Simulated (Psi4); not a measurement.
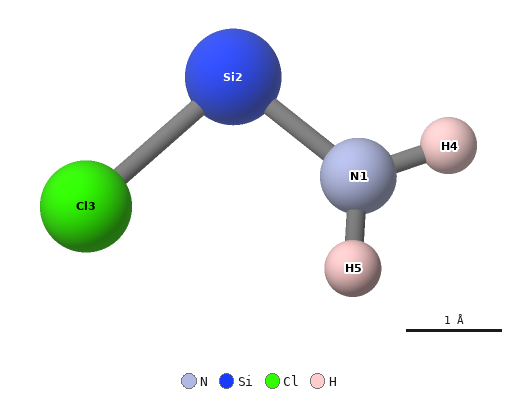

*The structure (ball-and-stick view, seen at a tilt; atoms are numbered from 1 in the order of the input).*

Bond lengths as drawn: Cl–Si 2.10 Å, H–N 1.01 Å and N–Si 1.70 Å.

Single-point calculation of SiNH₂Cl

System: SiNH₂Cl, SMILES N[Si]Cl.
Method: r2SCAN/def2-SVP, RKS (Psi4 1.11).

The geometry comes from this level: PBE0-D4/def2-TZVP.

Input file (job.in)
```
memory 1600 mb

molecule molecule1 {
  0 1
  N     -0.148200     0.583400    -0.233900
  Si    -0.116200    -0.341800     1.192600
  Cl     0.649000    -2.124500     0.377300
  H     -0.473300     1.538600    -0.227400
  H      0.138600     0.270600    -1.150000
  symmetry c1
}

set basis def2-SVP
set scf_type df
set guess modhuckel

E = energy("r2scan")
```

Hardware: 1 thread of Intel Xeon (Sapphire Rapids), 64 GiB of memory available, shared host.

Command:
```bash
psi4 -n 1 job.in job.out
```

Log
```
Psi4 1.11 release

   => Loading Basis Set <=

    Name: DEF2-SVP
    Role: ORBITAL
    Keyword: BASIS

         ---------------------------------------------------------
                                   SCF
                              RKS Reference
                        1 Threads,   1525 MiB Core
         ---------------------------------------------------------

  ==> Geometry <==

    Molecular point group: c1
    Full point group: C1

    Geometry (in Angstrom), charge = 0, multiplicity = 1:

       Center              X                  Y                   Z               Mass
    ------------   -----------------  -----------------  -----------------  -----------------
         N           -0.363882885511     1.518770799749    -0.764461603631    14.003074004430
         SI          -0.331882885511     0.593570799749     0.662038396369    27.976926534650
         CL           0.433317114489    -1.189129200251    -0.153261603631    34.968852682000
         H           -0.688982885511     2.473970799749    -0.757961603631     1.007825032230
         H           -0.077082885511     1.205970799749    -1.680561603631     1.007825032230

  Running in c1 symmetry.

  Rotational constants: A =      0.66028  B =      0.15272  C =      0.12403 [cm^-1]
  Rotational constants: A =  19794.80947  B =   4578.29043  C =   3718.29546 [MHz]
  Nuclear repulsion =  131.390318799166209

  Charge       = 0
  Multiplicity = 1
  Electrons    = 40
  Nalpha       = 20
  Nbeta        = 20

  ==> Algorithm <==

  SCF Algorithm Type is DF.
  DIIS enabled.
  MOM disabled.
  Fractional occupation disabled.
  Guess Type is MODHUCKEL.
  Energy threshold   = 1.00e-06
  Density threshold  = 1.00e-06
  Integral threshold = 1.00e-12

  ==> Primary Basis <==

  Basis Set: DEF2-SVP
    Blend: DEF2-SVP
    Number of shells: 28
    Number of basis functions: 60
    Number of Cartesian functions: 63
    Spherical Harmonics?: true
    Max angular momentum: 2

  ==> DFT Potential <==

   => LibXC <=

    Version 7.1.2

   => Composite Functional: R2SCAN <=

    r2SCAN Meta-GGA XC Functional  (0.1021/acs.jpclett.0c02405)

    Deriv               =              1
    GGA                 =           TRUE
    Meta                =           TRUE

    Exchange Hybrid     =          FALSE
    MP2 Hybrid          =          FALSE

   => Exchange Functionals <=

    1.0000   XC_MGGA_X_R2SCAN

   => Correlation Functionals <=

    1.0000   XC_MGGA_C_R2SCAN

   => LibXC Density Thresholds  <==

    XC_MGGA_C_R2SCAN:  1.00E-15
    XC_MGGA_X_R2SCAN:  1.00E-11

   => Molecular Quadrature <=

    Radial Scheme          =       TREUTLER
    Pruning Scheme         =           NONE
    Nuclear Scheme         =       TREUTLER

    Blocking Scheme        =         OCTREE
    BS radius alpha        =              1
    Pruning alpha          =              1
    Radial Points          =             75
    Spherical Points       =            302
    Total Points           =         107338
    Total Blocks           =            872
    Max Points             =            256
    Max Functions          =             59
    Weights Tolerance      =       1.00E-15

   => Loading Basis Set <=

    Name: (DEF2-SVP AUX)
    Role: JKFIT
    Keyword: DF_BASIS_SCF

  ==> Integral Setup <==

  DFHelper Memory: AOs need 0.012 GiB; user supplied 0.736 GiB.
  SCF_SUBTYPE=INCORE selected. In-core MEM_DF algorithm will be used.
  Using in-core AOs.

  ==> MemDFJK: Density-Fitted J/K Matrices <==

    J tasked:                   Yes
    K tasked:                    No
    wK tasked:                   No
    Memory [MiB]:               753
    Algorithm:                 Core
    Schwarz Cutoff:           1E-12
    Mask sparsity (%):       1.4444
    Fitting Condition:        1E-10

   => Auxiliary Basis Set <=

  Basis Set: (DEF2-SVP AUX)
    Blend: DEF2-UNIVERSAL-JKFIT
    Number of shells: 113
    Number of basis functions: 369
    Number of Cartesian functions: 443
    Spherical Harmonics?: true
    Max angular momentum: 4

  Cached 100.0% of DFT collocation blocks in 0.381 [GiB].

  Minimum eigenvalue in the overlap matrix is 2.0773751324E-02.
  Reciprocal condition number of the overlap matrix is 4.5643724544E-03.
    Using symmetric orthogonalization.

  ==> Pre-Iterations <==

   -------------------------------------------------------
    Irrep   Nso     Nmo     Nalpha   Nbeta   Ndocc  Nsocc
   -------------------------------------------------------
     A         60      60      20      20      20       0
   -------------------------------------------------------
    Total      60      60      20      20      20       0
   -------------------------------------------------------

  ==> Iterations <==

                           Total Energy        Delta E     RMS |[F,P]|

   @DF-RKS iter   1:  -804.86289454152848   -8.04863e+02   2.27029e-02 ADIIS/DIIS
   @DF-RKS iter   2:  -805.08179608545993   -2.18902e-01   1.12994e-02 ADIIS/DIIS
   @DF-RKS iter   3:  -804.87154877390913    2.10247e-01   1.49062e-02 ADIIS/DIIS
   @DF-RKS iter   4:  -805.30963315749159   -4.38084e-01   3.18885e-03 ADIIS/DIIS
   @DF-RKS iter   5:  -805.33085106010799   -2.12179e-02   1.12186e-03 ADIIS/DIIS
   @DF-RKS iter   6:  -805.33332906138844   -2.47800e-03   3.47694e-04 ADIIS/DIIS
   @DF-RKS iter   7:  -805.33360459132450   -2.75530e-04   3.75795e-05 DIIS
   @DF-RKS iter   8:  -805.33360814757782   -3.55625e-06   6.36615e-06 DIIS
   @DF-RKS iter   9:  -805.33360823397004   -8.63922e-08   1.34728e-06 DIIS
   @DF-RKS iter  10:  -805.33360823765395   -3.68391e-09   1.25380e-07 DIIS
  Energy and wave function converged.

  ==> Post-Iterations <==

   Electrons on quadrature grid:
      Ntotal   =   40.0000027121 ; deviation = 2.712e-06

    Orbital Energies [Eh]
    ---------------------

    Doubly Occupied:

       1A   -101.148174     2A    -65.845638     3A    -14.185775
       4A     -9.349188     5A     -7.096508     6A     -7.091977
       7A     -7.090579     8A     -5.232718     9A     -3.579838
      10A     -3.578256    11A     -3.573134    12A     -0.833192
      13A     -0.765045    14A     -0.490305    15A     -0.486862
      16A     -0.371520    17A     -0.312378    18A     -0.292519
      19A     -0.269355    20A     -0.223861

    Virtual:

      21A     -0.075865    22A      0.004164    23A      0.053659
      24A      0.112457    25A      0.125571    26A      0.176363
      27A      0.346543    28A      0.372583    29A      0.387156
      30A      0.427929    31A      0.459722    32A      0.490591
      33A      0.512485    34A      0.558018    35A      0.645075
      36A      0.679659    37A      0.739401    38A      0.748098
      39A      0.762521    40A      0.767995    41A      0.810811
      42A      0.819179    43A      0.837424    44A      0.905151
      45A      0.957698    46A      0.974145    47A      1.009191
      48A      1.062500    49A      1.248344    50A      1.332896
      51A      1.638579    52A      1.741033    53A      1.905884
      54A      2.151558    55A      2.212950    56A      2.452341
      57A      2.583387    58A      2.786538    59A      3.152216
      60A      3.311522

    Final Occupation by Irrep:
              A
    DOCC [    20 ]
    NA   [    20 ]
    NB   [    20 ]

  @DF-RKS Final Energy:  -805.33360823765395

   => Energetics <=

    Nuclear Repulsion Energy =            131.3903187991662094
    One-Electron Energy =               -1373.6973573989239412
    Two-Electron Energy =                 493.7185223105249179
    DFT Exchange-Correlation Energy =     -56.7450919484210914
    Empirical Dispersion Energy =           0.0000000000000000
    VV10 Nonlocal Energy =                  0.0000000000000000
    Total Energy =                       -805.3336082376539480

Computation Completed

Properties will be evaluated at   0.000000,   0.000000,   0.000000 [a0]

Properties computed using the SCF density matrix

 Multipole Moments:

 ------------------------------------------------------------------------------------
     Multipole            Electronic (a.u.)      Nuclear  (a.u.)        Total (a.u.)
 ------------------------------------------------------------------------------------

 L = 1.  Multiply by 2.5417464519 to convert [e a0] to [Debye]
 Dipole X            :          0.9257423           -1.1210147           -0.1952723
 Dipole Y            :         -3.6006419            4.5469305            0.9462886
 Dipole Z            :          1.4931056           -2.1290867           -0.6359811
 Magnitude           :                                                    1.1567477

 ------------------------------------------------------------------------------------

	total time  =          4 seconds =       0.07 minutes

    Psi4 run time: 0:00:04.30
```

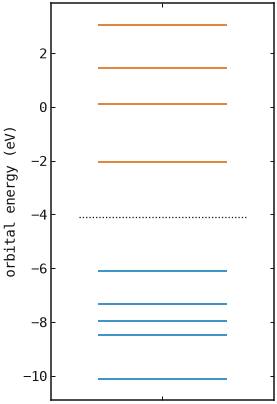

*Orbital energies near the frontier; the dotted line parts filled from empty levels, and levels within 0.02 eV of each other stand side by side.*

Highest filled −6.09 eV, lowest empty −2.06 eV, 4.03 eV apart.

Results in brief

| quantity | value |
| --- | --- |
| outcome | converged |
| total energy | −805.333608 hartree |
| basis functions | 60 |
| HOMO | −6.09 eV |
| LUMO | −2.06 eV |
| dipole moment | 2.94 D |
| wall time | 5.4 s |
| peak memory | 0.6 GiB |
